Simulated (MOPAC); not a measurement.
# Geometry relaxation, with input and output: C₂H₃ClGe (part 1 of 2)

- system: C₂H₃ClGe
- method: PM6-D3, closed shell, dispersion D3 (MOPAC 23.2.5)

The geometry comes from this level: PBE0-D4/def2-TZVP.

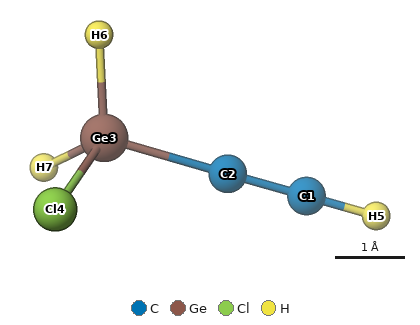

The input geometry (ball-and-stick view, seen at a tilt; atoms are numbered from 1 in the order of the input). Sticks mark near contacts.

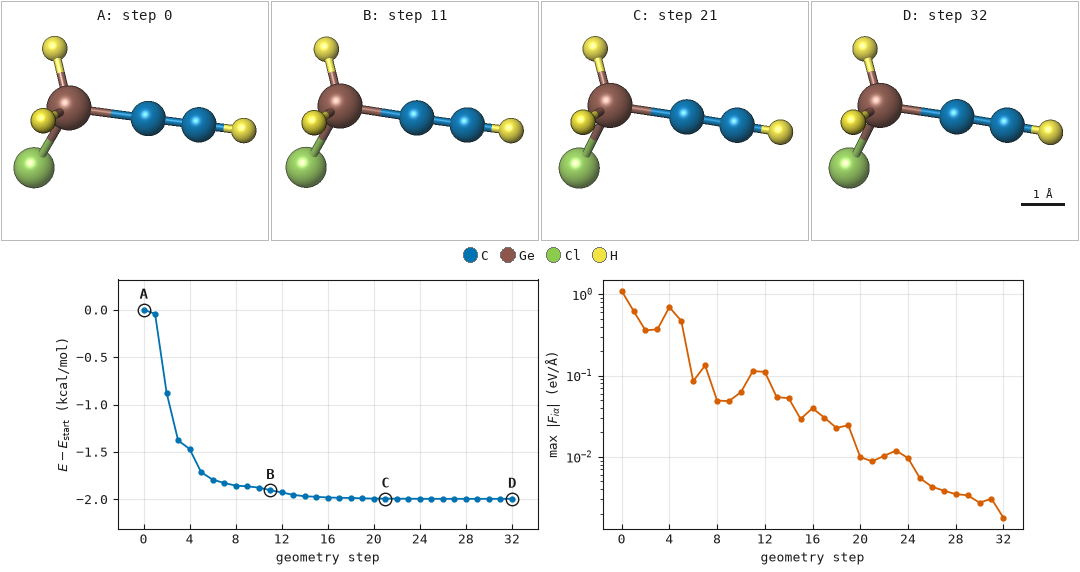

Frames of the relaxation (ball-and-stick view, seen at a tilt) above the curves, on which the letters mark them (steps are counted from 0).

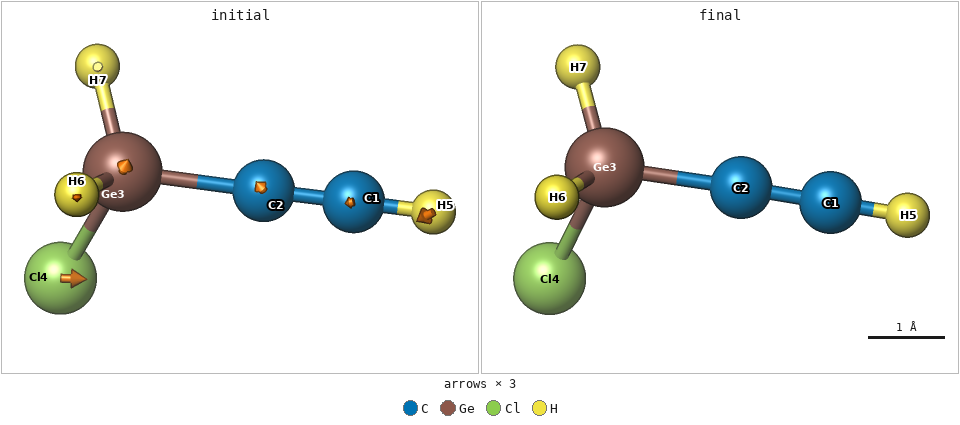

Before (left) and after (right) the relaxation, at one scale (ball-and-stick view, seen at a tilt). The orange arrows give the displacements, magnified 3 times. The atom that moves furthest after the best rigid fit is Cl4 (0.12 Å). By element the largest moves are Cl 0.12 Å, H 0.10 Å, Ge 0.09 Å, C 0.06 Å. Distances before and after: C2–Ge3 1.891 → 1.832 Å, Ge3–Cl4 2.150 → 2.187 Å, C1–H5 1.066 → 1.036 Å, Ge3–H6 1.529 → 1.508 Å. Among the angles that change: H6–Ge3–H7 113.3° → 118.9°, C2–Ge3–Cl4 107.9° → 103.8°, Cl4–Ge3–H6 107.4° → 104.8°. Over 32 geometry steps the energy falls by 1.99 kcal/mol. Largest force component: 1.1 eV/Å at the start, 0.0018 eV/Å at the end. (Atoms are counted from 1 in the order of the input.)

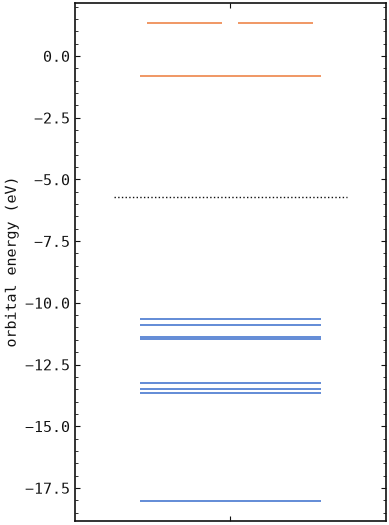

Orbital energies near the frontier; the dotted line parts filled from empty levels, and levels within 0.02 eV of each other stand side by side. Highest filled −10.64 eV, lowest empty −0.82 eV, 9.82 eV apart.

These pictures come from the run below.

Input (c2h3clge.mop):
```
PM6-D3 DISP CYCLES=200 GNORM=0.1 AUX(PRECISION=9) THREADS=1
C2H3ClGe optimise
C#[C][GeH2][Cl]
C      1.207100 1    -1.477600 1     0.742500 1
C      0.532700 1    -0.574200 1     0.318700 1
Ge    -0.509000 1     0.860300 1    -0.338400 1
Cl    -2.237200 1     0.030500 1    -1.312700 1
H      1.800400 1    -2.281100 1     1.115500 1
H     -1.008200 1     1.727200 1     0.818500 1
H      0.275300 1     1.646800 1    -1.389700 1
```

Launch command:
```bash
mopac c2h3clge.mop
```

Log:
```
MOPAC v23.2.5
PM6-D3 CALCULATION RESULTS

 *  PM6-D3     - CORRECT DISPERSION USING D3 METHOD
 *  THREADS=1  - MULTI-THREADING NOT USED
 *  CYCLES=    - DO A MAXIMUM OF 200 STEPS
 *  GNORM      - EXIT WHEN GRADIENT NORM DROPS BELOW 0.100
 *  AUX        - OUTPUT AUXILIARY INFORMATION
 *  DISP       - PRINT DISPERSION AND HYDROGEN BOND ENERGIES
PM6-D3 DISP CYCLES=200 GNORM=0.1 AUX(PRECISION=9) THREADS=1
 C2H3ClGe optimise
 C#[C][GeH2][Cl]
   ATOM   CHEMICAL          X               Y               Z
  NUMBER   SYMBOL      (ANGSTROMS)     (ANGSTROMS)     (ANGSTROMS)

     1       C          1.20710000  *  -1.47760000  *   0.74250000  *
     2       C          0.53270000  *  -0.57420000  *   0.31870000  *
     3      Ge         -0.50900000  *   0.86030000  *  -0.33840000  *
     4      Cl         -2.23720000  *   0.03050000  *  -1.31270000  *
     5       H          1.80040000  *  -2.28110000  *   1.11550000  *
     6       H         -1.00820000  *   1.72720000  *   0.81850000  *
     7       H          0.27530000  *   1.64680000  *  -1.38970000  *

          CARTESIAN COORDINATES

    NO.       ATOM           X           Y           Z

     1         C          1.2071     -1.4776      0.7425
     2         C          0.5327     -0.5742      0.3187
     3        Ge         -0.5090      0.8603     -0.3384
     4        Cl         -2.2372      0.0305     -1.3127
     5         H          1.8004     -2.2811      1.1155
     6         H         -1.0082      1.7272      0.8185
     7         H          0.2753      1.6468     -1.3897

           Empirical Formula: C2 H3 Ge Cl  =     7 atoms

      MOLECULAR POINT GROUP   :   Cs

      RHF CALCULATION, NO. OF DOUBLY OCCUPIED LEVELS = 11

          Geometry optimization using EF

          DIAGONAL MATRIX USED AS START HESSIAN

 CYCLE:     1 TIME:   0.008 TIME LEFT:  2.00D  GRAD.:    46.812 HEAT:  31.45272
 CYCLE:     2 TIME:   0.004 TIME LEFT:  2.00D  GRAD.:    34.422 HEAT:  31.40955
 CYCLE:     3 TIME:   0.000 TIME LEFT:  2.00D  GRAD.:    15.957 HEAT:  30.57711
 CYCLE:     4 TIME:   0.004 TIME LEFT:  2.00D  GRAD.:    20.617 HEAT:  30.07457
 CYCLE:     5 TIME:   0.004 TIME LEFT:  2.00D  GRAD.:    28.606 HEAT:  29.98349
 CYCLE:     6 TIME:   0.004 TIME LEFT:  2.00D  GRAD.:    19.109 HEAT:  29.73883
 CYCLE:     7 TIME:   0.000 TIME LEFT:  2.00D  GRAD.:     5.473 HEAT:  29.66003
 CYCLE:     8 TIME:   0.004 TIME LEFT:  2.00D  GRAD.:     5.893 HEAT:  29.62510
 CYCLE:     9 TIME:   0.000 TIME LEFT:  2.00D  GRAD.:     2.627 HEAT:  29.59697
 CYCLE:    10 TIME:   0.004 TIME LEFT:  2.00D  GRAD.:     2.192 HEAT:  29.58950
 CYCLE:    11 TIME:   0.000 TIME LEFT:  2.00D  GRAD.:     2.640 HEAT:  29.57650
 CYCLE:    12 TIME:   0.004 TIME LEFT:  2.00D  GRAD.:     4.970 HEAT:  29.54952
 CYCLE:    13 TIME:   0.004 TIME LEFT:  2.00D  GRAD.:     4.933 HEAT:  29.52522
 CYCLE:    14 TIME:   0.000 TIME LEFT:  2.00D  GRAD.:     3.181 HEAT:  29.50001
 CYCLE:    15 TIME:   0.004 TIME LEFT:  2.00D  GRAD.:     2.514 HEAT:  29.48481
 CYCLE:    16 TIME:   0.004 TIME LEFT:  2.00D  GRAD.:     1.596 HEAT:  29.47937
 CYCLE:    17 TIME:   0.000 TIME LEFT:  2.00D  GRAD.:     2.217 HEAT:  29.47173
 CYCLE:    18 TIME:   0.004 TIME LEFT:  2.00D  GRAD.:     1.127 HEAT:  29.46913
 CYCLE:    19 TIME:   0.000 TIME LEFT:  2.00D  GRAD.:     0.867 HEAT:  29.46688
 CYCLE:    20 TIME:   0.004 TIME LEFT:  2.00D  GRAD.:     1.035 HEAT:  29.46309
 CYCLE:    21 TIME:   0.000 TIME LEFT:  2.00D  GRAD.:     0.650 HEAT:  29.46055
 CYCLE:    22 TIME:   0.004 TIME LEFT:  2.00D  GRAD.:     0.546 HEAT:  29.45976
 CYCLE:    23 TIME:   0.004 TIME LEFT:  2.00D  GRAD.:     0.509 HEAT:  29.45918
 CYCLE:    24 TIME:   0.000 TIME LEFT:  2.00D  GRAD.:     0.539 HEAT:  29.45871
 CYCLE:    25 TIME:   0.004 TIME LEFT:  2.00D  GRAD.:     0.485 HEAT:  29.45818
 CYCLE:    26 TIME:   0.000 TIME LEFT:  2.00D  GRAD.:     0.265 HEAT:  29.45794
 CYCLE:    27 TIME:   0.004 TIME LEFT:  2.00D  GRAD.:     0.163 HEAT:  29.45787
 CYCLE:    28 TIME:   0.000 TIME LEFT:  2.00D  GRAD.:     0.192 HEAT:  29.45786
 CYCLE:    29 TIME:   0.004 TIME LEFT:  2.00D  GRAD.:     0.181 HEAT:  29.45784
 CYCLE:    30 TIME:   0.004 TIME LEFT:  2.00D  GRAD.:     0.145 HEAT:  29.45783
 CYCLE:    31 TIME:   0.000 TIME LEFT:  2.00D  GRAD.:     0.108 HEAT:  29.45781
 CYCLE:    32 TIME:   0.004 TIME LEFT:  2.00D  GRAD.:     0.118 HEAT:  29.45776
 CYCLE:    33 TIME:   0.000 TIME LEFT:  2.00D  GRAD.:     0.084 HEAT:  29.45774

     GRADIENT =  0.08402 IS LESS THAN CUTOFF =  0.10000

 -------------------------------------------------------------------------------
 PM6-D3 DISP CYCLES=200 GNORM=0.1 AUX(PRECISION=9) THREADS=1
 C2H3ClGe optimise
 C#[C][GeH2][Cl]

     GEOMETRY OPTIMISED USING EIGENVECTOR FOLLOWING (EF).
     SCF FIELD WAS ACHIEVED

                              PM6-D3 CALCULATION

          FINAL HEAT OF FORMATION =         29.45774 KCAL/MOL =     123.25120 KJ/MOL

          TOTAL ENERGY            =     -14289.50876 KCAL/MOL = ELECTRONIC ENERGY + CORE-CORE REPULSION
          ENERGY OF ATOMS         =      14308.22303 KCAL/MOL
                              SUM =         18.71427 KCAL/MOL
          DISPERSION ENERGY       =         -1.25652 KCAL/MOL
                              SUM =         17.45774 KCAL/MOL = FINAL HEAT OF FORMATION

     *    WARNING - An energy term is incorrect or missing!

     *    FINAL HEAT OF FORMATION     =     29.45775 KCAL/MOL
     *    SUM OF CONTRIBUTIONS TO HoF =     17.45774 KCAL/MOL
     *                     DIFFERENCE =     12.00000 KCAL/MOL

          TOTAL ENERGY            =       -619.65175 EV
          ELECTRONIC ENERGY       =      -1614.33683 EV
          CORE-CORE REPULSION     =        994.68508 EV
          COSMO AREA              =        127.20 SQUARE ANGSTROMS
          COSMO VOLUME            =        115.68 CUBIC ANGSTROMS

          GRADIENT NORM           =          0.08402          =       0.03176 PER ATOM
          IONIZATION POTENTIAL    =         10.640049 EV
          HOMO LUMO ENERGIES (EV) =        -10.640 -0.820
          NO. OF FILLED LEVELS    =         11
          MOLECULAR WEIGHT        =        135.0887         POINT GROUP:  Cs

          MOLECULAR DIMENSIONS (Angstroms)

            Atom       Atom       Distance
            H     5   Cl     4     5.03695
           Cl     4    H     6     2.75920
            H     5    H     7     2.29050

          SCF CALCULATIONS        =         35

          WALL-CLOCK TIME         =      0.094 SECONDS
          COMPUTATION TIME        =      0.056 SECONDS

   ATOM   CHEMICAL          X               Y               Z
  NUMBER   SYMBOL      (ANGSTROMS)     (ANGSTROMS)     (ANGSTROMS)

     1       C          1.12857849  *  -1.47578651  *   0.69708878  *
     2       C          0.50690418  *  -0.52297227  *   0.30184686  *
     3      Ge         -0.47128304  *   0.89644424  *  -0.31769523  *
     4      Cl         -2.19435850  *  -0.04101652  *  -1.28566067  *
     5       H          1.66518811  *  -2.29375771  *   1.03811647  *
     6       H         -1.05766425  *   1.70129845  *   0.81442358  *
     7       H          0.24591516  *   1.61967246  *  -1.42937646  *

                             CARTESIAN COORDINATES

   1    C        1.128578492    -1.475786514     0.697088776
   2    C        0.506904179    -0.522972273     0.301846858
   3   Ge       -0.471283042     0.896444244    -0.317695228
   4   Cl       -2.194358499    -0.041016524    -1.285660671
   5    H        1.665188105    -2.293757710     1.038116472
   6    H       -1.057664247     1.701298452     0.814423583
   7    H        0.245915162     1.619672457    -1.429376464

           Empirical Formula: C2 H3 Ge Cl  =     7 atoms

      MOLECULAR POINT GROUP   :   Cs

                  EIGENVALUES
 -26.45249 -26.08596 -20.81319 -18.03387 -13.65213 -13.48920 -13.23051 -11.48347
 -11.39903 -10.89829 -10.64005  -0.81994   1.32725   1.33805   1.70485   2.45002
   2.62162   5.69566   6.92907  90.94547  91.05294  91.07825  91.67259  91.67360

              NET ATOMIC CHARGES AND DIPOLE CONTRIBUTIONS

  ATOM NO.   TYPE          CHARGE      No. of ELECS.   s-Pop       p-Pop       d-Pop
    1          C          -0.135918        4.1359     1.15931     2.97661
    2          C          -0.264865        4.2649     1.17669     3.08817
    3         Ge           0.409938        3.5901     1.16191     2.42815
    4         Cl          -0.317681        7.3177     1.99679     5.31785     0.00305
    5          H           0.187356        0.8126     0.81264
    6          H           0.060599        0.9394     0.93940
    7          H           0.060571        0.9394     0.93943
 DIPOLE           X         Y         Z       TOTAL
 POINT-CHG.     2.301     2.359     1.253     3.525
 HYBRID        -0.065    -0.786    -0.009     0.789
 SUM            2.236     1.573     1.243     3.003

          ATOMIC ORBITAL ELECTRON POPULATIONS

     Atom    s        px        py        pz      x^2-y^2     xz        z^2       yz        xy
    1  C   1.15931   0.98892   1.00162   0.98607
    2  C   1.17669   1.02468   1.04259   1.02090
    3 Ge   1.16191   0.73102   0.80365   0.89347
    4 Cl   1.99679   1.58555   1.87079   1.86150   0.00053   0.00094   0.00028   0.00037   0.00092
    5  H   0.81264
    6  H   0.93940
    7  H   0.93943

 *                    *
 * JOB ENDED NORMALLY *
 *                    *

 TOTAL JOB TIME:             0.09 SECONDS

 == MOPAC DONE ==
```

Trajectory as extended XYZ (Å, eV, eV/Å), 30 of the 33 frames kept, from step=0 to step=32:
```
7
Properties=species:S:1:pos:R:3:forces:R:3 step=0 energy=1.36392
C     1.2071   -1.4776    0.7425    0.2769  -0.4377   0.1758
C     0.5327   -0.5742    0.3187   -0.6136   0.7645  -0.3845
Ge   -0.5090    0.8603   -0.3384    1.1017  -0.1338   0.6462
Cl   -2.2372    0.0305   -1.3127   -0.1365  -0.1366  -0.0742
H     1.8004   -2.2811    1.1155   -0.4490   0.6176  -0.2820
H    -1.0082    1.7272    0.8185    0.0291  -0.3449  -0.2447
H     0.2753    1.6468   -1.3897   -0.2086  -0.3290   0.1635
7
Properties=species:S:1:pos:R:3:forces:R:3 step=1 energy=1.36205
C     1.2084   -1.4942    0.7699   -0.4093   0.6236  -0.5629
C     0.5142   -0.5363    0.2703    0.0789  -0.3038   0.3645
Ge   -0.4914    0.8569   -0.3180    0.2439   0.1480  -0.5692
Cl   -2.2495    0.0231   -1.3199    0.1481   0.0117   0.0847
H     1.7884   -2.2513    1.0879    0.3001  -0.4620   0.3006
H    -1.0077    1.7142    0.7806   -0.2567   0.1304   0.4215
H     0.2696    1.6293   -1.3822   -0.1051  -0.1480  -0.0391
7
Properties=species:S:1:pos:R:3:forces:R:3 step=2 energy=1.32595
C     1.2016   -1.4818    0.7434   -0.1009   0.1660  -0.1085
C     0.5114   -0.5411    0.2983    0.1705  -0.3591   0.1730
Ge   -0.4877    0.8570   -0.3254    0.0138   0.1739   0.1518
Cl   -2.2484    0.0211   -1.3188    0.1597   0.0174   0.0941
H     1.7904   -2.2605    1.1069   -0.1896   0.2027  -0.0978
H    -1.0120    1.7147    0.8082   -0.0680  -0.1631  -0.0314
H     0.2673    1.6231   -1.3779    0.0145  -0.0378  -0.1811
7
Properties=species:S:1:pos:R:3:forces:R:3 step=3 energy=1.30416
C     1.1956   -1.4709    0.7246    0.0826  -0.1442   0.1928
C     0.5136   -0.5613    0.3262   -0.2501   0.3677  -0.3112
Ge   -0.4875    0.8628   -0.3258    0.3702  -0.2270   0.1505
Cl   -2.2451    0.0190   -1.3186    0.1650   0.0147   0.0991
H     1.7855   -2.2530    1.1013   -0.2164   0.2484  -0.1801
H    -1.0150    1.7067    0.8088   -0.0769  -0.0856   0.0131
H     0.2669    1.6185   -1.4019   -0.0743  -0.1740   0.0358
7
Properties=species:S:1:pos:R:3:forces:R:3 step=4 energy=1.30021
C     1.1934   -1.4694    0.7313   -0.5288   0.6942  -0.3112
C     0.5090   -0.5543    0.3142    0.4246  -0.5699   0.2134
Ge   -0.4849    0.8595   -0.3237    0.1689   0.0345   0.0971
Cl   -2.2436    0.0193   -1.3178    0.1419   0.0072   0.0906
H     1.7820   -2.2466    1.0927   -0.1022   0.0880  -0.0557
H    -1.0177    1.7038    0.8141   -0.0414  -0.1223  -0.0517
H     0.2652    1.6122   -1.4030   -0.0629  -0.1317   0.0175
7
Properties=species:S:1:pos:R:3:forces:R:3 step=6 energy=1.28618
C     1.1813   -1.4578    0.7269   -0.0711   0.0783  -0.0767
C     0.5025   -0.5544    0.3076    0.0718  -0.0587   0.0352
Ge   -0.4793    0.8587   -0.3195   -0.0119   0.0527  -0.0228
Cl   -2.2369    0.0168   -1.3143    0.0852  -0.0162   0.0614
H     1.7713   -2.2320    1.0806   -0.0271  -0.0246   0.0137
H    -1.0246    1.6895    0.8121   -0.0670  -0.0122   0.0566
H     0.2605    1.5931   -1.4078    0.0201  -0.0193  -0.0673
```
